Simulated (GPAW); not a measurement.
# A Mn chain with one O atom in line: converging a transmission, part 3 of 6

How do the numerical settings move the conductance of a Mn chain with one O atom in line?

GPAW 26.7.0; GPAW LCAO, PAW setups; Landauer transmission from Green's functions with principal layers (ASE), zero bias.

So far, conductance (G₀): step 2 (the reference run) 1.22; step 3 (k-points along the lead 2) 0.698; step 4 (k-points along the lead 4) 1.25; step 6 (k-points along the lead 30) 1.17.

### Step 8. Smearing: width = 0.01

Smearing helps the SCF of a metal converge, but it blurs occupations at band edges near the Fermi level.

This step: GPAW LCAO, PAW setups; Landauer transmission from Green's functions with principal layers (ASE), zero bias (GPAW 26.7.0).

Input file run.py:

```python
import json
import numpy as np
from ase import Atoms
from ase.transport.calculators import TransportCalculator
from gpaw import GPAW, FermiDirac
from gpaw.lcao.tools import get_lcao_hamiltonian
from scipy.linalg import eigh

# The junction with lead layers at both ends, along the third cell vector
device = Atoms(
    ['Mn', 'Mn', 'Mn', 'Mn', 'Mn', 'Mn', 'O', 'Mn', 'Mn', 'Mn', 'Mn', 'Mn', 'Mn'],
    positions=[
        [4.50000, 4.50000, 1.25000],
        [4.50000, 4.50000, 3.75000],
        [4.50000, 4.50000, 6.25000],
        [4.50000, 4.50000, 8.75000],
        [4.50000, 4.50000, 11.25000],
        [4.50000, 4.50000, 13.75000],
        [4.50000, 4.50000, 15.43990],
        [4.50000, 4.50000, 17.12980],
        [4.50000, 4.50000, 19.62980],
        [4.50000, 4.50000, 22.12980],
        [4.50000, 4.50000, 24.62980],
        [4.50000, 4.50000, 27.12980],
        [4.50000, 4.50000, 29.62980]],
    cell=[[9.0, 0.0, 0.0], [0.0, 9.0, 0.0], [0.0, 0.0, 30.8798]],
    pbc=True,
    magmoms=[4.0, 4.0, 4.0, 4.0, 4.0, 4.0, 0.0, 4.0, 4.0, 4.0, 4.0, 4.0, 4.0])

# One principal layer of the lead: the first 4 atoms of the device
lead = Atoms(
    ['Mn', 'Mn', 'Mn', 'Mn'],
    positions=[
        [4.50000, 4.50000, 1.25000],
        [4.50000, 4.50000, 3.75000],
        [4.50000, 4.50000, 6.25000],
        [4.50000, 4.50000, 8.75000]],
    cell=[[9.0, 0.0, 0.0], [0.0, 9.0, 0.0], [0.0, 0.0, 10.0]],
    pbc=True,
    magmoms=[4.0, 4.0, 4.0, 4.0])

settings = dict(mode='lcao', basis='dzp', xc='LDA', h=0.18,
                occupations=FermiDirac(0.01), maxiter=250,
                mixer=dict(beta=0.05, nmaxold=8, weight=100.0),
                convergence=dict(density=0.0001))
energies = np.arange(-2, 2 + 1e-9, 0.05)
eta = 0.0001
n1, n2 = 1, 1
# k and -k transmit alike, so half of the mesh across the current serves
mesh = [(i, j) for i in range(n1) for j in range(n2) if (i, j) <= (-i % n1, -j % n2)]
weights = np.array([1 if (i, j) == (-i % n1, -j % n2) else 2 for i, j in mesh]) / (n1 * n2)


def ground_state(atoms, size, txt):
    atoms.calc = GPAW(kpts={'size': size, 'gamma': True}, symmetry={'tolerance': 1e-3}, txt=txt, **settings)
    atoms.get_potential_energy()
    return atoms.calc.get_fermi_level()


def blocks(atoms, fermi, points, nz, cells):
    """H - E_F S and S between cell 0 and the cells above it, at each point across the current."""
    kz = np.arange(nz) / nz
    calc = atoms.calc.fixed_density(kpts=[(*k, z) for k in points for z in kz], symmetry='off', txt=None)
    H, S = get_lcao_hamiltonian(calc)
    H = (H - fermi * S).reshape(len(H), len(points), nz, *S.shape[1:])
    S = S.reshape(H.shape[1:])
    phases = [np.exp(-2j * np.pi * kz * R) / nz for R in cells]
    return [(np.einsum('skzij,z->ksij', H, p), np.einsum('kzij,z->kij', S, p)) for p in phases]


def pair(a, b):
    return np.block([[a, b], [b.T.conj(), a]])


def count_channels(h, s, cells, nk=240):
    """Half the number of times that the lead's bands cross each energy, unfolded to its shortest repeat."""
    b = len(h) // cells
    bands = []
    for k in (np.arange(nk + 1) + 0.5) / nk:
        hk, sk = h[:b, :b].copy(), s[:b, :b].copy()
        for R in range(1, cells):
            phase, block = np.exp(2j * np.pi * k * R), slice(R * b, (R + 1) * b)
            hk += h[:b, block] * phase + (h[:b, block] * phase).T.conj()
            sk += s[:b, block] * phase + (s[:b, block] * phase).T.conj()
        bands.append(eigh(hk, sk, eigvals_only=True))
    below = np.array(bands)[:, :, None] < energies
    return (below[1:] != below[:-1]).sum((0, 1)) / 2


fermi_lead = ground_state(lead, (1, 1, 11), 'lead.txt')
fermi_device = ground_state(device, (1, 1, 3), 'device.txt')
T, channels, eigen, tail, misfit, shifts = [], [], [], 0.0, 0.0, []
for first in range(0, len(mesh), 328):
    points = [(i / n1, j / n2) for i, j in mesh[first:first + 328]]
    (H0k, S0k), (H1k, S1k), (H2k, _) = blocks(lead, fermi_lead, points, 5, range(3))
    [(Hk, Sk)] = blocks(device, fermi_device, points, 2, [0])
    tail = max(tail, abs(H2k).max())
    for H0, S0, H1, S1, H, S in zip(H0k, S0k, H1k, S1k, Hk, Sk):
        n = len(S0)
        # Shift the lead onto the potential of the device's first layer
        shift = ((H[:, 0, 0] - H0[:, 0, 0]) / S0[0, 0]).real.mean()
        shifts.append(shift)
        misfit = max(misfit, abs(H[:, :n, :n] - H0 - shift * S0).max())
        Tk, Ck, Ek = [], [], []
        for s in range(len(H)):
            t = s % len(H0)  # a lead without moments serves both spins
            h1, s1 = pair(H0[t] + shift * S0, H1[t] + shift * S1), pair(S0, S1)
            leads = dict(h1=h1, s1=s1, energies=energies, eta=eta, eta1=eta, eta2=eta)
            calc = TransportCalculator(h=H[s], s=S, eigenchannels=0, **leads)
            Tk.append(calc.get_transmission())
            Ck.append(count_channels(h1, s1, 8))
        T.append(Tk)
        channels.append(Ck)
        eigen.append(Ek)
T, channels = np.array(T), np.array(channels)
mean, open_channels = np.einsum('kse,k->se', T, weights), np.einsum('kse,k->se', channels, weights)

print(f'basis functions: device {len(S)}, principal layer {n}')
print(f'Fermi level: lead {fermi_lead:.4f} eV, device {fermi_device:.4f} eV; lead shifted by {np.mean(shifts):.4f} eV')
print(f'largest coupling past the next layer {tail:.2e} eV, largest misfit of the first layer {misfit:.3f} eV')
print('  E-E_F (eV)   ' + 'T up        T down      channels up  channels down')
for e, t, c in zip(energies, mean.T, open_channels.T):
    print(f'{e:10.3f}  ', *[f'{x:11.4e}' for x in t], *[f'{x:9.4f}' for x in c])

kT = 8.617333e-5 * 77
fine = np.linspace(energies[0], energies[-1], 4001)
both = np.exp(np.interp(fine, energies, np.log(np.maximum(mean.sum(0) * 2 / len(mean), 1e-30))))
fermi = lambda mu: 1 / (1 + np.exp(np.clip((fine - mu) / kT, -200, 200)))
slope = fermi(0) * (1 - fermi(0)) / kT
G = np.trapezoid(both * slope, fine) / 2
seebeck = -np.trapezoid(both * slope * fine, fine) / (2 * G * 77) * 1e6
print(f'conductance at 77 K: {G:.5g} G0 a cell; thermopower {seebeck:.4g} uV/K')
bias = [0.1, 0.2, 0.5, 1.0, 1.5, 2.0]
current = [38.74 * np.trapezoid(both * (fermi(V / 2) - fermi(-V / 2)), fine) for V in bias]
for V, I in zip(bias, current):
    print(f'current from the zero-bias T(E) at {V} V: {I:.5g} uA')
zero = abs(energies).argmin()
json.dump(dict(energies=energies.tolist(), T=mean.tolist(), channels=open_channels.tolist(), G=G, seebeck=seebeck,
               bias=bias, current=current, tail=tail, misfit=misfit, shift=np.mean(shifts), n_device=len(S), n_lead=n,
               fermi=[fermi_lead, fermi_device], energy=device.get_potential_energy(),
               moments=device.get_magnetic_moments().tolist(), mesh=mesh, weights=weights.tolist(),
               T_k=T[:, :, zero].tolist(), eigen=np.array(eigen[0]).tolist()), open('result.json', 'w'))
```

On the command line:

```sh
$ OMP_NUM_THREADS=1 OPENBLAS_NUM_THREADS=1 python run.py
```

What it wrote:

```text
basis functions: device 361, principal layer 116
Fermi level: lead -2.4603 eV, device -2.5441 eV; lead shifted by -0.0133 eV
largest coupling past the next layer 1.49e-07 eV, largest misfit of the first layer 0.058 eV
  E-E_F (eV)   T up        T down      channels up  channels down
    -2.000    2.0957e+00  4.2017e-02    4.0000    1.0000
    -1.950    1.9997e+00  4.3684e-02    4.0000    1.0000
    -1.900    1.8972e+00  4.5282e-02    4.0000    1.0000
    -1.850    1.7897e+00  4.6804e-02    4.0000    1.0000
    -1.800    1.6811e+00  4.8244e-02    4.0000    1.0000
    -1.750    1.5769e+00  4.9597e-02    4.0000    1.0000
    -1.700    1.4826e+00  5.0860e-02    4.0000    1.0000
    -1.650    1.4029e+00  5.2028e-02    4.0000    1.0000
    -1.600    1.3391e+00  5.3101e-02    4.0000    1.0000
    -1.550    1.2882e+00  5.4076e-02    4.0000    1.0000
    -1.500    1.2403e+00  5.4952e-02    4.0000    1.0000
    -1.450    1.1751e+00  5.5727e-02    4.0000    1.0000
    -1.400    1.0547e+00  5.6401e-02    4.0000    1.0000
    -1.350    9.4316e-01  5.6972e-02    3.0000    1.0000
    -1.300    8.7209e-01  5.7441e-02    3.0000    1.0000
    -1.250    8.1684e-01  5.7808e-02    1.0000    1.0000
[...]
1.650    2.8390e-01  9.9466e-01    3.0000    2.0000
     1.700    2.6739e-01  9.6646e-01    3.0000    2.0000
     1.750    2.5052e-01  5.3889e-01    3.0000    1.0000
     1.800    2.4546e-01  6.5988e-01    2.0000    1.0000
     1.850    2.4371e-01  7.1782e-01    2.0000    1.0000
     1.900    2.4180e-01  7.4887e-01    2.0000    1.0000
     1.950    2.3953e-01  7.6368e-01    2.0000    1.0000
     2.000    2.3673e-01  7.6709e-01    2.0000    1.0000
conductance at 77 K: 1.4591 G0 a cell; thermopower 3.409 uV/K
current from the zero-bias T(E) at 0.1 V: 11.374 uA
current from the zero-bias T(E) at 0.2 V: 20.836 uA
current from the zero-bias T(E) at 0.5 V: 40.892 uA
current from the zero-bias T(E) at 1.0 V: 73.527 uA
current from the zero-bias T(E) at 1.5 V: 108.6 uA
current from the zero-bias T(E) at 2.0 V: 147.57 uA
```

The job ended after 4 min (1 thread of Arm Neoverse V2, shared host; peak memory 2.1 GiB).

This step gave:

| Quantity | Value |
| --- | --- |
| conductance | 1.459 G₀ |
| largest coupling past the next principal layer | 1.49e-7 eV |
| largest misfit of the first principal layer | 0.05849 eV |
| shift that aligns the lead | -0.01327 eV |
| transmission at the Fermi level, spin up | 0.3449 |
| transmission at the Fermi level, spin down | 2.555 |

Each spin. The transmission, zone mean by energy, zero at the Fermi level:

| energy (eV) | T, spin up | T, spin down |
| --- | --- | --- |
| -2.0000 | 2.10 | 0.0420 |
| -1.7500 | 1.58 | 0.0496 |
| -1.5000 | 1.24 | 0.0550 |
| -1.2500 | 0.817 | 0.0578 |
| -1.1000 | 0.998 | 0.0583 |
| -1.0000 | 0.940 | 0.0582 |
| -0.7500 | 0.691 | 0.0574 |
| -0.5000 | 0.517 | 0.0606 |
| -0.2500 | 0.411 | 0.104 |
| -0.0500 | 0.356 | 2.93 |
| 0.0000 | 0.345 | 2.55 |
| 0.2500 | 0.302 | 2.47 |
| 0.5000 | 0.268 | 2.64 |
| 0.7500 | 0.313 | 2.73 |
| 1.0000 | 0.387 | 2.86 |
| 1.1500 | 0.402 | 2.73 |
| 1.2500 | 0.394 | 2.43 |
| 1.5000 | 0.332 | 1.02 |
| 1.7500 | 0.251 | 0.539 |
| 2.0000 | 0.237 | 0.767 |

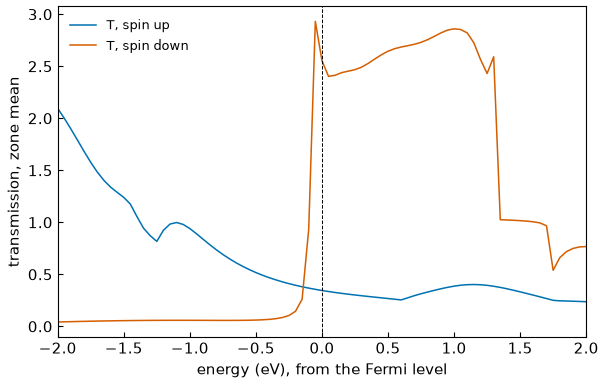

Transmission, zone mean, plotted against energy.

Crossings of the lead's bands, unfolded to its shortest repeat. The open channels, zone mean by energy, zero at the Fermi level:

| energy (eV) | channels, spin up | channels, spin down |
| --- | --- | --- |
| -2.0000 | 4 | 1 |
| -1.7500 | 4 | 1 |
| -1.5000 | 4 | 1 |
| -1.2500 | 1 | 1 |
| -1.0000 | 1 | 1 |
| -0.7500 | 1 | 1 |
| -0.5000 | 1 | 1 |
| -0.2500 | 1 | 1 |
| 0.0000 | 1 | 4 |
| 0.2500 | 1 | 4 |
| 0.5000 | 1 | 4 |
| 0.7500 | 3 | 4 |
| 1.0000 | 3 | 4 |
| 1.2500 | 3 | 6 |
| 1.5000 | 3 | 2 |
| 1.7500 | 3 | 1 |
| 2.0000 | 2 | 1 |

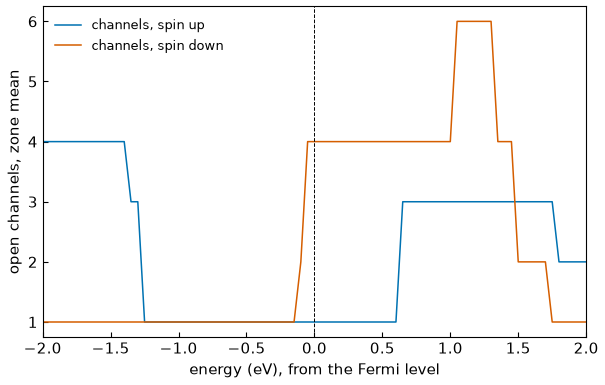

Open channels, zone mean against energy.

Not self-consistent under bias; the bias window is split evenly. Current through one cell, from the zero-bias transmission against bias:

| bias (V) | current through one cell, from the zero-bias transmission (μA) |
| --- | --- |
| 0.100 | 11.4 |
| 0.200 | 20.8 |
| 0.500 | 40.9 |
| 1.000 | 73.5 |
| 1.500 | 109 |
| 2.000 | 148 |

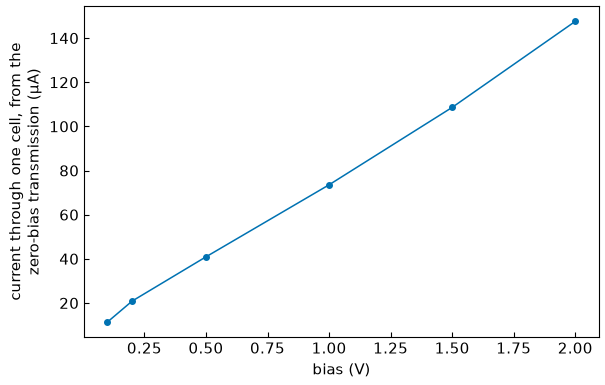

Current through one cell, from the zero-bias transmission, plotted against bias.

Site moment by atom:

| atom | site moment (μB) |
| --- | --- |
| Mn1 | 3.96 |
| Mn2 | 3.96 |
| Mn3 | 3.96 |
| Mn4 | 3.96 |
| Mn5 | 4.06 |
| Mn6 | 4.03 |
| O7 | 0.08 |
| Mn8 | 4.03 |
| Mn9 | 4.06 |
| Mn10 | 3.96 |
| Mn11 | 3.96 |
| Mn12 | 3.96 |
| Mn13 | 3.96 |

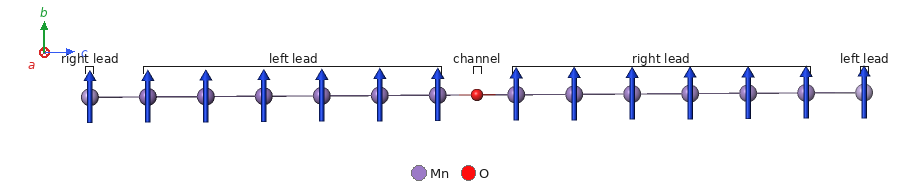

Site moment as arrows, the longest 4.06 μB. Up and down stand for the sign. Arrows give size and sign along the axis of quantisation, drawn up and down the page. Some periodic images of atoms are drawn too.

The conductance, 1.46 G₀, lies 20 % above that of the base run.

### Step 9. Varying the smearing: width = 0.03

Edit run.py of step 8 so:

```diff
@@ -42,3 +42,3 @@
 settings = dict(mode='lcao', basis='dzp', xc='LDA', h=0.18,
-                occupations=FermiDirac(0.01), maxiter=250,
+                occupations=FermiDirac(0.03), maxiter=250,
                 mixer=dict(beta=0.05, nmaxold=8, weight=100.0),
```

What it wrote:

```text
basis functions: device 361, principal layer 116
Fermi level: lead -2.4585 eV, device -2.5525 eV; lead shifted by -0.0175 eV
largest coupling past the next layer 1.48e-07 eV, largest misfit of the first layer 0.075 eV
  E-E_F (eV)   T up        T down      [channel counts left out]
    -2.000    2.0089e+00  4.2384e-02
    -1.950    1.9026e+00  4.4173e-02
    -1.900    1.7922e+00  4.5820e-02
    -1.850    1.6811e+00  4.7326e-02
    -1.800    1.5750e+00  4.8694e-02
    -1.750    1.4791e+00  4.9931e-02
    -1.700    1.3971e+00  5.1045e-02
    -1.650    1.3296e+00  5.2046e-02
    -1.600    1.2741e+00  5.2942e-02
    -1.550    1.2245e+00  5.3744e-02
    -1.500    1.1699e+00  5.4457e-02
    -1.450    1.0829e+00  5.5090e-02
    -1.400    8.6618e-01  5.5647e-02
    -1.350    8.2911e-01  5.6133e-02
    -1.300    7.3388e-01  5.6550e-02
    -1.250    8.6159e-01  5.6900e-02
[...]
1.650    2.9354e-01  1.0055e+00
     1.700    2.7600e-01  1.0051e+00
     1.750    2.6041e-01  5.9200e-01
     1.800    2.5760e-01  6.8720e-01
     1.850    2.5410e-01  7.3733e-01
     1.900    2.4995e-01  7.6615e-01
     1.950    2.4522e-01  7.8123e-01
     2.000    2.3994e-01  7.8612e-01
conductance at 77 K: 1.3851 G0 a cell; thermopower 3.224 uV/K
current from the zero-bias T(E) at 0.1 V: 10.921 uA
current from the zero-bias T(E) at 0.2 V: 20.023 uA
current from the zero-bias T(E) at 0.5 V: 39.774 uA
current from the zero-bias T(E) at 1.0 V: 71.872 uA
current from the zero-bias T(E) at 1.5 V: 106.68 uA
current from the zero-bias T(E) at 2.0 V: 145.42 uA
```

It took 4.4 min on 1 thread; peak memory 2.1 GiB.

This step gave:

| Quantity | Value |
| --- | --- |
| conductance | 1.385 G₀ |
| largest coupling past the next principal layer | 1.48e-7 eV |
| largest misfit of the first principal layer | 0.07542 eV |
| shift that aligns the lead | -0.01749 eV |
| transmission at the Fermi level, spin up | 0.3435 |
| transmission at the Fermi level, spin down | 2.390 |

Each spin. Table of transmission, zone mean by energy, zero at the Fermi level:

| energy (eV) | T, spin up | T, spin down |
| --- | --- | --- |
| -2.000 | 2.01 | 0.0424 |
| -1.500 | 1.17 | 0.0545 |
| -1.100 | 0.995 | 0.0576 |
| -1.000 | 0.924 | 0.0577 |
| -0.500 | 0.510 | 0.0610 |
| 0.000 | 0.343 | 2.39 |
| 0.500 | 0.266 | 2.62 |
| 1.000 | 0.385 | 2.87 |
| 1.100 | 0.393 | 2.88 |
| 1.500 | 0.337 | 1.02 |
| 2.000 | 0.240 | 0.786 |

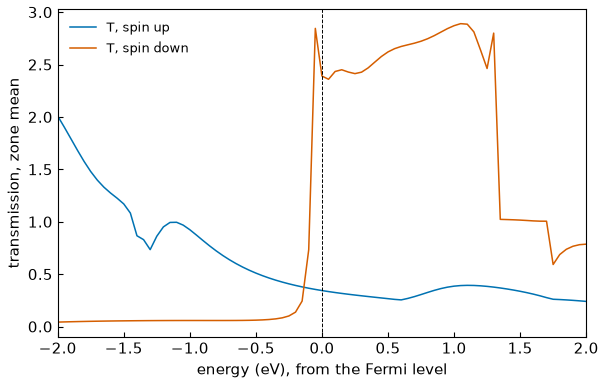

Transmission, zone mean, plotted against energy.

Not self-consistent under bias; the bias window is split evenly. The current through one cell, from the zero-bias transmission by bias:

| bias (V) | current through one cell, from the zero-bias transmission (μA) |
| --- | --- |
| 0.100 | 10.9 |
| 0.200 | 20.0 |
| 0.500 | 39.8 |
| 1.000 | 71.9 |
| 1.500 | 107 |
| 2.000 | 145 |

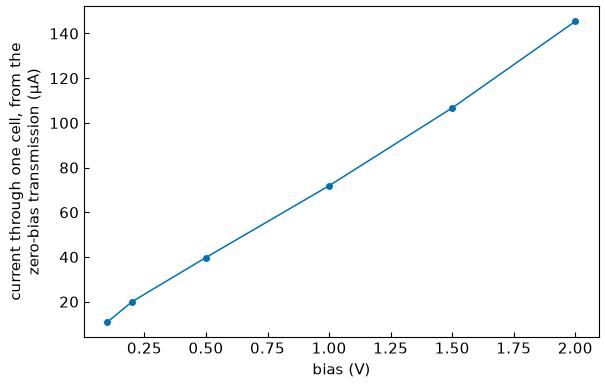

Current through one cell, from the zero-bias transmission, plotted against bias.

The conductance, 1.39 G₀, lies 13 % above that of the base run.

### Step 10. Varying the smearing: width = 0.2

Edit run.py of step 9 so:

```diff
@@ -42,3 +42,3 @@
 settings = dict(mode='lcao', basis='dzp', xc='LDA', h=0.18,
-                occupations=FermiDirac(0.03), maxiter=250,
+                occupations=FermiDirac(0.2), maxiter=250,
                 mixer=dict(beta=0.05, nmaxold=8, weight=100.0),
```

What it wrote:

```text
basis functions: device 361, principal layer 116
Fermi level: lead -2.5172 eV, device -2.6144 eV; lead shifted by -0.0062 eV
largest coupling past the next layer 1.47e-07 eV, largest misfit of the first layer 0.038 eV
  E-E_F (eV)   T up        T down      channels up  channels down
    -2.000    2.4344e+00  3.8266e-02    4.0000    1.0000
    -1.950    2.3409e+00  4.0300e-02    4.0000    1.0000
    -1.900    2.2392e+00  4.2240e-02    4.0000    1.0000
[...]
1.950    2.7048e-01  7.9195e-01    2.0000    1.0000
     2.000    2.6472e-01  7.9836e-01    2.0000    1.0000
conductance at 77 K: 1.0334 G0 a cell; thermopower -2.776 uV/K
current from the zero-bias T(E) at 0.1 V: 8.0373 uA
current from the zero-bias T(E) at 0.2 V: 15.841 uA
current from the zero-bias T(E) at 0.5 V: 35.23 uA
current from the zero-bias T(E) at 1.0 V: 68.511 uA
current from the zero-bias T(E) at 1.5 V: 104.06 uA
current from the zero-bias T(E) at 2.0 V: 143.1 uA
```

The job ended after 3.6 min (1 thread; peak memory 2.1 GiB).

The conductance, 1.03 G₀, lies 15 % below that of the base run.

### Step 11. Varying the smearing: width = 0.4

Edit run.py of step 10 so:

```diff
@@ -42,3 +42,3 @@
 settings = dict(mode='lcao', basis='dzp', xc='LDA', h=0.18,
-                occupations=FermiDirac(0.2), maxiter=250,
+                occupations=FermiDirac(0.4), maxiter=250,
                 mixer=dict(beta=0.05, nmaxold=8, weight=100.0),
```

What it wrote:

```text
basis functions: device 361, principal layer 116
Fermi level: lead -2.7771 eV, device -2.8426 eV; lead shifted by 0.0084 eV
largest coupling past the next layer 1.49e-07 eV, largest misfit of the first layer 0.044 eV
  E-E_F (eV)   T up        T down      channels up  channels down
    -2.000    2.9208e+00  3.4666e-02    4.0000    1.0000
    -1.950    2.8939e+00  3.6771e-02    4.0000    1.0000
    -1.900    2.8594e+00  3.8820e-02    4.0000    1.0000
[...]
1.950    2.8047e-01  6.6491e-01    2.0000    1.0000
     2.000    2.7847e-01  6.8465e-01    2.0000    1.0000
conductance at 77 K: 0.37389 G0 a cell; thermopower -17.16 uV/K
current from the zero-bias T(E) at 0.1 V: 3.2645 uA
current from the zero-bias T(E) at 0.2 V: 8.3115 uA
current from the zero-bias T(E) at 0.5 V: 28.747 uA
current from the zero-bias T(E) at 1.0 V: 65.866 uA
current from the zero-bias T(E) at 1.5 V: 104.95 uA
current from the zero-bias T(E) at 2.0 V: 144.28 uA
```

Run time: 3.8 min. Hardware: 1 thread; peak memory 2.1 GiB.

Each spin. Table of transmission, zone mean by energy, zero at the Fermi level:

| energy (eV) | T, spin up | T, spin down |
| --- | --- | --- |
| -2.000 | 2.92 | 0.0347 |
| -1.800 | 2.77 | 0.0427 |
| -1.600 | 2.49 | 0.0494 |
| -1.400 | 1.96 | 0.0543 |
| -1.200 | 0.629 | 0.0574 |
| -1.000 | 0.668 | 0.0587 |
| -0.800 | 0.994 | 0.0586 |
| -0.600 | 0.788 | 0.0580 |
| -0.400 | 0.606 | 0.0594 |
| -0.200 | 0.496 | 0.0739 |
| 0.000 | 0.425 | 0.286 |
| 0.200 | 0.374 | 2.65 |
| 0.400 | 0.333 | 2.86 |
| 0.550 | 0.307 | 2.87 |
| 0.600 | 0.298 | 2.87 |
| 0.800 | 0.264 | 2.83 |
| 1.000 | 0.314 | 2.79 |
| 1.200 | 0.356 | 2.71 |
| 1.400 | 0.373 | 2.38 |
| 1.450 | 0.374 | 2.22 |
| 1.600 | 0.364 | 1.05 |
| 1.800 | 0.324 | 0.957 |
| 2.000 | 0.278 | 0.685 |

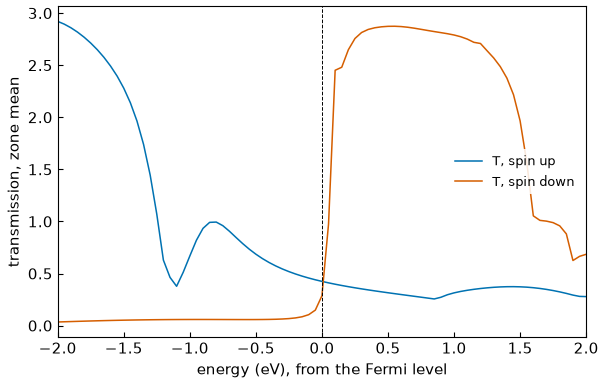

Transmission, zone mean, plotted against energy.

The conductance, 0.374 G₀, lies 69 % below that of the base run.

[end of part 3 of 6]

[Logs are printed without paths, hosts, clocks, repeated set-up lines and the standing remarks that a program may print on its own settings, such as how far it seeks lower states.]

[Hosts, paths, dates, database ids (printed as entryN), source tags and the programs' standing remarks are cut or masked in the printed files.]
